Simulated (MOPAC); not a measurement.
**C3H7FO (SMILES CC(O)CF) at PM6-D3H4**

What is the adiabatic ionisation energy of C3H7FO at PM6-D3H4? 

The results are computed with MOPAC 23.2.5.

3 further runs of the same task are left out: 2 that didn't finish, 1 set aside as unsound or not needed.

## (1) The molecule

C3H7FO: 12 atoms, total charge 0, spin state singlet. SMILES: `CC(O)CF`. All atoms were displaced at random from a relaxed shape. The run starts from this shape.

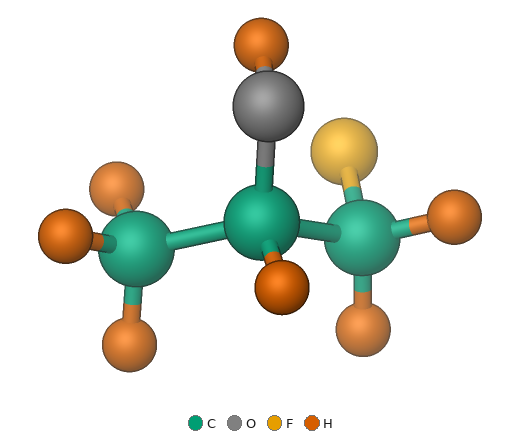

Viewed from a chosen angle; carbon teal, oxygen grey, fluorine amber, hydrogen orange.

## (2) A structure relaxation at PM6-D3H4

The input, c3h7fo.mop:

```
PM6-D3H4 EF GRADIENTS DISP GNORM=0.01 MULLIK CYCLES=300 AUX(PRECISION=6) THREADS=1
C3H7FO

C     -0.847257     0.999893     0.192927
C      0.210501    -0.032942     0.501325
O      1.501299     0.503571     0.532856
C      0.134955    -1.197708    -0.446238
F      0.398247    -0.741139    -1.744811
H     -0.754598     1.836396     0.906655
H     -0.743708     1.374589    -0.808339
H     -1.866600     0.584782     0.284653
H      0.053748    -0.440864     1.501543
H      1.715300     0.774866    -0.384341
H     -0.843176    -1.681119    -0.449120
H      0.932951    -1.950135    -0.196576
```

Run with:

```sh
mopac c3h7fo.mop
```

c3h7fo.out:

```text
MOPAC v23.2.5
PM6-D3H4 CALCULATION RESULTS

 *  PM6-D3H4   - CORRECT DISPERSION AND HYDROGEN BOND TERMS USING THE D3H4 METHOD
 *  EF         - USE EF ROUTINE FOR MINIMUM SEARCH
 *  THREADS=1  - MULTI-THREADING NOT USED
 *  CYCLES=    - DO A MAXIMUM OF 300 STEPS
 *  GNORM      - EXIT WHEN GRADIENT NORM DROPS BELOW 0.010
 *  AUX        - OUTPUT AUXILIARY INFORMATION
 *  GRADIENTS  - ALL GRADIENTS TO BE PRINTED
 *  DISP       - PRINT DISPERSION AND HYDROGEN BOND ENERGIES
 *  MULLIK     - THE MULLIKEN ANALYSIS TO BE PERFORMED
PM6-D3H4 EF GRADIENTS DISP GNORM=0.01 MULLIK CYCLES=300 AUX(PRECISION=6) THREADS=1
 C3H7FO

   ATOM   CHEMICAL          X               Y               Z
  NUMBER   SYMBOL      (ANGSTROMS)     (ANGSTROMS)     (ANGSTROMS)

     1       C         -0.84725700  *   0.99989300  *   0.19292700  *
     2       C          0.21050100  *  -0.03294200  *   0.50132500  *
     3       O          1.50129900  *   0.50357100  *   0.53285600  *
     4       C          0.13495500  *  -1.19770800  *  -0.44623800  *
     5       F          0.39824700  *  -0.74113900  *  -1.74481100  *
     6       H         -0.75459800  *   1.83639600  *   0.90665500  *
     7       H         -0.74370800  *   1.37458900  *  -0.80833900  *
     8       H         -1.86660000  *   0.58478200  *   0.28465300  *
     9       H          0.05374800  *  -0.44086400  *   1.50154300  *
    10       H          1.71530000  *   0.77486600  *  -0.38434100  *
    11       H         -0.84317600  *  -1.68111900  *  -0.44912000  *
    12       H          0.93295100  *  -1.95013500  *  -0.19657600  *

          CARTESIAN COORDINATES

    NO.       ATOM           X           Y           Z

     1         C         -0.8473      0.9999      0.1929
     2         C          0.2105     -0.0329      0.5013
     3         O          1.5013      0.5036      0.5329
     4         C          0.1350     -1.1977     -0.4462
     5         F          0.3982     -0.7411     -1.7448
     6         H         -0.7546      1.8364      0.9067
     7         H         -0.7437      1.3746     -0.8083
     8         H         -1.8666      0.5848      0.2847
     9         H          0.0537     -0.4409      1.5015
    10         H          1.7153      0.7749     -0.3843
    11         H         -0.8432     -1.6811     -0.4491
    12         H          0.9330     -1.9501     -0.1966

           Empirical Formula: C3 H7 O F  =    12 atoms

      MOLECULAR POINT GROUP   :   C1

      RHF CALCULATION, NO. OF DOUBLY OCCUPIED LEVELS = 16

          Geometry optimization using EF

          DIAGONAL MATRIX USED AS START HESSIAN

 CYCLE:     1 TIME:   0.000 TIME LEFT:  2.00D  GRAD.:    79.787 HEAT: -99.18198
 CYCLE:     2 TIME:   0.008 TIME LEFT:  2.00D  GRAD.:    87.606 HEAT: -100.6845
 CYCLE:     3 TIME:   0.000 TIME LEFT:  2.00D  GRAD.:    66.218 HEAT: -101.3766
 CYCLE:     4 TIME:   0.000 TIME LEFT:  2.00D  GRAD.:    64.618 HEAT: -101.8389
 CYCLE:     5 TIME:   0.008 TIME LEFT:  2.00D  GRAD.:    20.466 HEAT: -103.2527
 CYCLE:     6 TIME:   0.000 TIME LEFT:  2.00D  GRAD.:    14.733 HEAT: -103.4112
 CYCLE:     7 TIME:   0.000 TIME LEFT:  2.00D  GRAD.:    16.163 HEAT: -103.4692
 CYCLE:     8 TIME:   0.008 TIME LEFT:  2.00D  GRAD.:     9.922 HEAT: -103.6130
 CYCLE:     9 TIME:   0.000 TIME LEFT:  2.00D  GRAD.:    10.173 HEAT: -103.6745
 CYCLE:    10 TIME:   0.000 TIME LEFT:  2.00D  GRAD.:     5.113 HEAT: -103.7577
 CYCLE:    11 TIME:   0.008 TIME LEFT:  2.00D  GRAD.:     3.613 HEAT: -103.7938
 CYCLE:    12 TIME:   0.000 TIME LEFT:  2.00D  GRAD.:     4.055 HEAT: -103.8230
 CYCLE:    13 TIME:   0.000 TIME LEFT:  2.00D  GRAD.:     5.047 HEAT: -103.8329
 CYCLE:    14 TIME:   0.000 TIME LEFT:  2.00D  GRAD.:     2.993 HEAT: -103.8473
 CYCLE:    15 TIME:   0.000 TIME LEFT:  2.00D  GRAD.:     2.985 HEAT: -103.8574
 CYCLE:    16 TIME:   0.008 TIME LEFT:  2.00D  GRAD.:     3.292 HEAT: -103.8722
 CYCLE:    17 TIME:   0.000 TIME LEFT:  2.00D  GRAD.:     2.912 HEAT: -103.8910
 CYCLE:    18 TIME:   0.000 TIME LEFT:  2.00D  GRAD.:     2.064 HEAT: -103.9026
 CYCLE:    19 TIME:   0.000 TIME LEFT:  2.00D  GRAD.:     1.846 HEAT: -103.9141
 CYCLE:    20 TIME:   0.008 TIME LEFT:  2.00D  GRAD.:     1.866 HEAT: -103.9209
 CYCLE:    21 TIME:   0.000 TIME LEFT:  2.00D  GRAD.:     1.679 HEAT: -103.9304
 CYCLE:    22 TIME:   0.000 TIME LEFT:  2.00D  GRAD.:     1.451 HEAT: -103.9365
 CYCLE:    23 TIME:   0.000 TIME LEFT:  2.00D  GRAD.:     1.173 HEAT: -103.9414
 CYCLE:    24 TIME:   0.000 TIME LEFT:  2.00D  GRAD.:     1.067 HEAT: -103.9443
 CYCLE:    25 TIME:   0.008 TIME LEFT:  2.00D  GRAD.:     1.096 HEAT: -103.9471
 CYCLE:    26 TIME:   0.000 TIME LEFT:  2.00D  GRAD.:     1.155 HEAT: -103.9497
 CYCLE:    27 TIME:   0.000 TIME LEFT:  2.00D  GRAD.:     1.305 HEAT: -103.9538
 CYCLE:    28 TIME:   0.000 TIME LEFT:  2.00D  GRAD.:     1.480 HEAT: -103.9585
 CYCLE:    29 TIME:   0.008 TIME LEFT:  2.00D  GRAD.:     1.664 HEAT: -103.9655
 CYCLE:    30 TIME:   0.000 TIME LEFT:  2.00D  GRAD.:     1.480 HEAT: -103.9702
 CYCLE:    31 TIME:   0.000 TIME LEFT:  2.00D  GRAD.:     1.557 HEAT: -103.9785
 CYCLE:    32 TIME:   0.000 TIME LEFT:  2.00D  GRAD.:     1.246 HEAT: -103.9811
 CYCLE:    33 TIME:   0.000 TIME LEFT:  2.00D  GRAD.:     1.372 HEAT: -103.9861
 CYCLE:    34 TIME:   0.008 TIME LEFT:  2.00D  GRAD.:     0.992 HEAT: -103.9881
 CYCLE:    35 TIME:   0.000 TIME LEFT:  2.00D  GRAD.:     0.558 HEAT: -103.9909
 CYCLE:    36 TIME:   0.000 TIME LEFT:  2.00D  GRAD.:     0.472 HEAT: -103.9920
 CYCLE:    37 TIME:   0.000 TIME LEFT:  2.00D  GRAD.:     0.520 HEAT: -103.9927
 CYCLE:    38 TIME:   0.008 TIME LEFT:  2.00D  GRAD.:     0.428 HEAT: -103.9930
 CYCLE:    39 TIME:   0.000 TIME LEFT:  2.00D  GRAD.:     0.607 HEAT: -103.9937
 CYCLE:    40 TIME:   0.000 TIME LEFT:  2.00D  GRAD.:     0.366 HEAT: -103.9941
 CYCLE:    41 TIME:   0.000 TIME LEFT:  2.00D  GRAD.:     0.288 HEAT: -103.9946
 CYCLE:    42 TIME:   0.008 TIME LEFT:  2.00D  GRAD.:     0.423 HEAT: -103.9952
 CYCLE:    43 TIME:   0.000 TIME LEFT:  2.00D  GRAD.:     0.512 HEAT: -103.9959
 CYCLE:    44 TIME:   0.000 TIME LEFT:  2.00D  GRAD.:     0.564 HEAT: -103.9971
 CYCLE:    45 TIME:   0.000 TIME LEFT:  2.00D  GRAD.:     0.486 HEAT: -103.9977
 CYCLE:    46 TIME:   0.000 TIME LEFT:  2.00D  GRAD.:     0.663 HEAT: -103.9988
 CYCLE:    47 TIME:   0.008 TIME LEFT:  2.00D  GRAD.:     0.550 HEAT: -103.9995
 CYCLE:    48 TIME:   0.000 TIME LEFT:  2.00D  GRAD.:     1.186 HEAT: -104.0020
 CYCLE:    49 TIME:   0.000 TIME LEFT:  2.00D  GRAD.:     0.662 HEAT: -104.0037
 CYCLE:    50 TIME:   0.000 TIME LEFT:  2.00D  GRAD.:     0.547 HEAT: -104.0059
 CYCLE:    51 TIME:   0.008 TIME LEFT:  2.00D  GRAD.:     0.437 HEAT: -104.0080
 CYCLE:    52 TIME:   0.000 TIME LEFT:  2.00D  GRAD.:     0.225 HEAT: -104.0082
 CYCLE:    53 TIME:   0.000 TIME LEFT:  2.00D  GRAD.:     1.428 HEAT: -104.0062
 CYCLE:    54 TIME:   0.000 TIME LEFT:  2.00D  GRAD.:     0.122 HEAT: -104.0085
 CYCLE:    55 TIME:   0.008 TIME LEFT:  2.00D  GRAD.:     0.105 HEAT: -104.0085
 CYCLE:    56 TIME:   0.000 TIME LEFT:  2.00D  GRAD.:     0.066 HEAT: -104.0086
 CYCLE:    57 TIME:   0.000 TIME LEFT:  2.00D  GRAD.:     0.067 HEAT: -104.0085
 CYCLE:    58 TIME:   0.000 TIME LEFT:  2.00D  GRAD.:     0.023 HEAT: -104.0086
 CYCLE:    59 TIME:   0.008 TIME LEFT:  2.00D  GRAD.:     0.026 HEAT: -104.0086
 CYCLE:    60 TIME:   0.000 TIME LEFT:  2.00D  GRAD.:     0.034 HEAT: -104.0085
 CYCLE:    61 TIME:   0.000 TIME LEFT:  2.00D  GRAD.:     0.031 HEAT: -104.0085
 CYCLE:    62 TIME:   0.000 TIME LEFT:  2.00D  GRAD.:     0.023 HEAT: -104.0085
 CYCLE:    63 TIME:   0.000 TIME LEFT:  2.00D  GRAD.:     0.019 HEAT: -104.0085
 CYCLE:    64 TIME:   0.008 TIME LEFT:  2.00D  GRAD.:     0.016 HEAT: -104.0085
 CYCLE:    65 TIME:   0.000 TIME LEFT:  2.00D  GRAD.:     0.017 HEAT: -104.0085
 CYCLE:    66 TIME:   0.000 TIME LEFT:  2.00D  GRAD.:     0.017 HEAT: -104.0085
 CYCLE:    67 TIME:   0.000 TIME LEFT:  2.00D  GRAD.:     0.046 HEAT: -104.0085

 HEAT OF FORMATION IS ESSENTIALLY STATIONARY

 -------------------------------------------------------------------------------
 PM6-D3H4 EF GRADIENTS DISP GNORM=0.01 MULLIK CYCLES=300 AUX(PRECISION=6) THREADS=1
 C3H7FO

     GEOMETRY OPTIMISED USING EIGENVECTOR FOLLOWING (EF).
     SCF FIELD WAS ACHIEVED

                              PM6-D3H4 CALCULATION

          FINAL HEAT OF FORMATION =       -104.00854 KCAL/MOL =    -435.17172 KJ/MOL

          TOTAL ENERGY            =     -28267.89386 KCAL/MOL = ELECTRONIC ENERGY + CORE-CORE REPULSION
          ENERGY OF ATOMS         =      28158.47603 KCAL/MOL
                              SUM =       -109.41783 KCAL/MOL
          DISPERSION ENERGY       =         -1.13124 KCAL/MOL
          H - H CORRECTION ENERGY =          6.54053 KCAL/MOL
                              SUM =       -104.00854 KCAL/MOL = FINAL HEAT OF FORMATION

          TOTAL ENERGY            =      -1225.81190 EV
          ELECTRONIC ENERGY       =      -3878.98032 EV
          CORE-CORE REPULSION     =       2653.16843 EV
          COSMO AREA              =        112.53 SQUARE ANGSTROMS
          COSMO VOLUME            =        100.01 CUBIC ANGSTROMS

          GRADIENT NORM           =          0.04562          =       0.01317 PER ATOM
          IONIZATION POTENTIAL    =         10.741624 EV
          HOMO LUMO ENERGIES (EV) =        -10.742  2.499
          NO. OF FILLED LEVELS    =         16
          MOLECULAR WEIGHT        =         78.0861         POINT GROUP:  C1

          MOLECULAR DIMENSIONS (Angstroms)

            Atom       Atom       Distance
            H    12    H     6     4.33748
            H    11    H    10     3.49885
            H     9    F     5     3.05416

          SCF CALCULATIONS        =         71

          WALL-CLOCK TIME         =      0.141 SECONDS
          COMPUTATION TIME        =      0.133 SECONDS

       FINAL  POINT  AND  DERIVATIVES

   PARAMETER     ATOM    TYPE            VALUE        GRADIENT
      1          1  C    CARTESIAN X    -0.830617     -0.004491  KCAL/ANGSTROM
      2          1  C    CARTESIAN Y     1.040539     -0.012773  KCAL/ANGSTROM
      3          1  C    CARTESIAN Z     0.170100      0.001967  KCAL/ANGSTROM
      4          2  C    CARTESIAN X     0.186897     -0.004497  KCAL/ANGSTROM
      5          2  C    CARTESIAN Y    -0.044860     -0.001544  KCAL/ANGSTROM
      6          2  C    CARTESIAN Z     0.506566      0.003346  KCAL/ANGSTROM
      7          3  O    CARTESIAN X     1.507910     -0.002534  KCAL/ANGSTROM
      8          3  O    CARTESIAN Y     0.500105      0.007922  KCAL/ANGSTROM
      9          3  O    CARTESIAN Z     0.597714      0.005698  KCAL/ANGSTROM
     10          4  C    CARTESIAN X     0.185771      0.027324  KCAL/ANGSTROM
     11          4  C    CARTESIAN Y    -1.235385     -0.002360  KCAL/ANGSTROM
     12          4  C    CARTESIAN Z    -0.475003      0.002850  KCAL/ANGSTROM
     13          5  F    CARTESIAN X     0.267346     -0.010693  KCAL/ANGSTROM
     14          5  F    CARTESIAN Y    -0.796006     -0.002664  KCAL/ANGSTROM
     15          5  F    CARTESIAN Z    -1.772700      0.001467  KCAL/ANGSTROM
     16          6  H    CARTESIAN X    -0.749055      0.004780  KCAL/ANGSTROM
     17          6  H    CARTESIAN Y     1.861654      0.003751  KCAL/ANGSTROM
     18          6  H    CARTESIAN Z     0.920468      0.006827  KCAL/ANGSTROM
     19          7  H    CARTESIAN X    -0.646325     -0.006065  KCAL/ANGSTROM
     20          7  H    CARTESIAN Y     1.470761      0.001684  KCAL/ANGSTROM
     21          7  H    CARTESIAN Z    -0.840138     -0.006620  KCAL/ANGSTROM
     22          8  H    CARTESIAN X    -1.861636      0.008270  KCAL/ANGSTROM
     23          8  H    CARTESIAN Y     0.624101     -0.006695  KCAL/ANGSTROM
     24          8  H    CARTESIAN Z     0.194029     -0.001080  KCAL/ANGSTROM
     25          9  H    CARTESIAN X     0.038528      0.006356  KCAL/ANGSTROM
     26          9  H    CARTESIAN Y    -0.429431     -0.002737  KCAL/ANGSTROM
     27          9  H    CARTESIAN Z     1.548591     -0.001688  KCAL/ANGSTROM
     28         10  H    CARTESIAN X     1.773002     -0.004107  KCAL/ANGSTROM
     29         10  H    CARTESIAN Y     0.942879     -0.000400  KCAL/ANGSTROM
     30         10  H    CARTESIAN Z    -0.233450     -0.001679  KCAL/ANGSTROM
     31         11  H    CARTESIAN X    -0.759001     -0.003068  KCAL/ANGSTROM
     32         11  H    CARTESIAN Y    -1.818837      0.002903  KCAL/ANGSTROM
     33         11  H    CARTESIAN Z    -0.403061     -0.014196  KCAL/ANGSTROM
     34         12  H    CARTESIAN X     1.089004     -0.011273  KCAL/ANGSTROM
     35         12  H    CARTESIAN Y    -1.869700      0.012913  KCAL/ANGSTROM
     36         12  H    CARTESIAN Z    -0.309281      0.003108  KCAL/ANGSTROM

   ATOM   CHEMICAL          X               Y               Z
  NUMBER   SYMBOL      (ANGSTROMS)     (ANGSTROMS)     (ANGSTROMS)

     1       C         -0.83061745  *   1.04053948  *   0.17009985  *
     2       C          0.18689709  *  -0.04485992  *   0.50656560  *
     3       O          1.50791000  *   0.50010513  *   0.59771402  *
     4       C          0.18577068  *  -1.23538517  *  -0.47500323  *
     5       F          0.26734638  *  -0.79600592  *  -1.77269956  *
     6       H         -0.74905536  *   1.86165372  *   0.92046764  *
     7       H         -0.64632502  *   1.47076057  *  -0.84013838  *
     8       H         -1.86163619  *   0.62410126  *   0.19402888  *
     9       H          0.03852841  *  -0.42943142  *   1.54859096  *
    10       H          1.77300210  *   0.94287891  *  -0.23344968  *
    11       H         -0.75900074  *  -1.81883734  *  -0.40306087  *
    12       H          1.08900394  *  -1.86970037  *  -0.30928104  *

                             CARTESIAN COORDINATES

   1    C       -0.830617447     1.040539482     0.170099854
   2    C        0.186897093    -0.044859922     0.506565597
   3    O        1.507910002     0.500105129     0.597714018
   4    C        0.185770683    -1.235385174    -0.475003227
   5    F        0.267346379    -0.796005920    -1.772699560
   6    H       -0.749055355     1.861653719     0.920467637
   7    H       -0.646325018     1.470760572    -0.840138376
   8    H       -1.861636195     0.624101260     0.194028882
   9    H        0.038528409    -0.429431423     1.548590956
  10    H        1.773002102     0.942878908    -0.233449678
  11    H       -0.759000744    -1.818837336    -0.403060871
  12    H        1.089003942    -1.869700370    -0.309281041

           Empirical Formula: C3 H7 O F  =    12 atoms

      MOLECULAR POINT GROUP   :   C1

                  EIGENVALUES
 -41.22377 -30.10621 -27.05746 -24.44929 -21.47578 -17.81154 -17.41985 -16.67137
 -15.97760 -15.28367 -14.46706 -13.82795 -13.08899 -12.77479 -12.02441 -10.74162
   2.49943   2.93885   3.30054   3.72436   4.87393   5.05457   5.25449   5.40216
   5.49002   5.78805   6.31608

              NET ATOMIC CHARGES AND DIPOLE CONTRIBUTIONS

  ATOM NO.   TYPE          CHARGE      No. of ELECS.   s-Pop       p-Pop
    1          C          -0.545547        4.5455     1.10239     3.44316
    2          C           0.193334        3.8067     1.09791     2.70876
    3          O          -0.560500        6.5605     1.81879     4.74171
    4          C          -0.171989        4.1720     1.14758     3.02441
    5          F          -0.184597        7.1846     1.97235     5.21224
    6          H           0.175385        0.8246     0.82462
    7          H           0.173242        0.8268     0.82676
    8          H           0.167865        0.8321     0.83213
    9          H           0.137331        0.8627     0.86267
   10          H           0.316152        0.6838     0.68385
   11          H           0.143535        0.8565     0.85646
   12          H           0.155788        0.8442     0.84421
 DIPOLE           X         Y         Z       TOTAL
 POINT-CHG.    -1.760    -0.597     0.770     2.012
 HYBRID         0.202     0.305    -0.609     0.711
 SUM           -1.559    -0.293     0.161     1.594

          ATOMIC ORBITAL ELECTRON POPULATIONS

     Atom    s        px        py        pz
    1  C   1.10239   1.12498   1.12674   1.19144
    2  C   1.09791   0.77321   0.90488   1.03067
    3  O   1.81879   1.42119   1.79649   1.52403
    4  C   1.14758   1.14137   1.04317   0.83987
    5  F   1.97235   1.99114   1.91712   1.30398
    6  H   0.82462
    7  H   0.82676
    8  H   0.83213
    9  H   0.86267
   10  H   0.68385
   11  H   0.85646
   12  H   0.84421

           MULLIKEN POPULATION ANALYSIS

        MULLIKEN POPULATIONS AND CHARGES

      NO.  ATOM   POPULATION      CHARGE
        1    C     4.685119     -0.685119
        2    C     3.829355      0.170645
        3    O     6.601524     -0.601524
        4    C     4.257732     -0.257732
        5    F     7.192690     -0.192690
        6    H     0.778513      0.221487
        7    H     0.780412      0.219588
        8    H     0.788335      0.211665
        9    H     0.820644      0.179356
       10    H     0.653837      0.346163
       11    H     0.813639      0.186361
       12    H     0.798200      0.201800

          Chemical-Potential Equalization

          Energy                    =                  NaN   kcal/mol
          Pot(1)                    =                  NaN   eV
          Dipole correction(1)      =                  NaN   au

 *                    *
 * JOB ENDED NORMALLY *
 *                    *

 TOTAL JOB TIME:             0.14 SECONDS

 == MOPAC DONE ==
```

It took 0.16 s on 1 thread of Arm Neoverse V1, shared host.

Steps, from the record of the run:

```
step  energy from the first frame kept (eV)  largest force (eV/Å)
   0                                 0.0000                2.0096
   3                                -0.1152                2.0359
   6                                -0.1859                0.3876
   9                                -0.1984                0.1207
  12                                -0.2017                0.1036
  15                                -0.2034                0.0586
  18                                -0.2052                0.0350
  21                                -0.2062                0.0284
  24                                -0.2066                0.0212
  27                                -0.2071                0.0365
  30                                -0.2080                0.0337
  33                                -0.2084                0.0200
  36                                -0.2086                0.0147
  39                                -0.2087                0.0071
  42                                -0.2088                0.0133
  45                                -0.2089                0.0171
  48                                -0.2091                0.0119
  51                                -0.2093                0.0037
  54                                -0.2093                0.0024
  57                                -0.2093                0.0005
  60                                -0.2093                0.0006
  63                                -0.2093                0.0004
  66                                -0.2093                0.0012
```

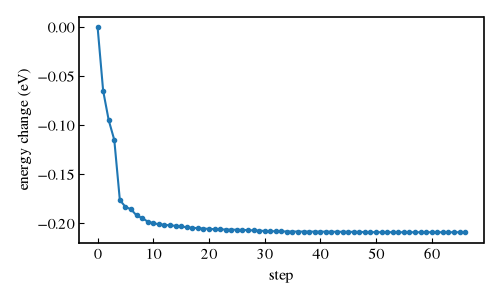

Energy along the run.

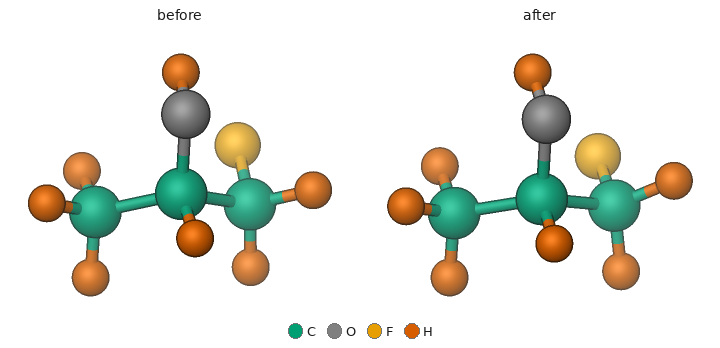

Before and after, at one scale.

After the run. Bond lengths: C1–C2 1.525 Å, C2–O3 1.432 Å, C2–C4 1.543 Å, C4–F5 1.372 Å, C1–H6 1.115 Å, C1–H7 1.113 Å, C1–H8 1.112 Å, C2–H9 1.121 Å, O3–H10 0.978 Å, C4–H11 1.113 Å, C4–H12 1.116 Å. Some angles: C1–C2–O3 111.0°, C1–C2–C4 114.1°, O3–C2–C4 109.6°, C2–C4–F5 110.8°, C1–C2–H9 111.2°, O3–C2–H9 101.2°, C4–C2–H9 109.1°, C2–C1–H6 109.1°, C2–C1–H7 111.4°, C2–C1–H8 110.3°.

[end of part 1 of 2]
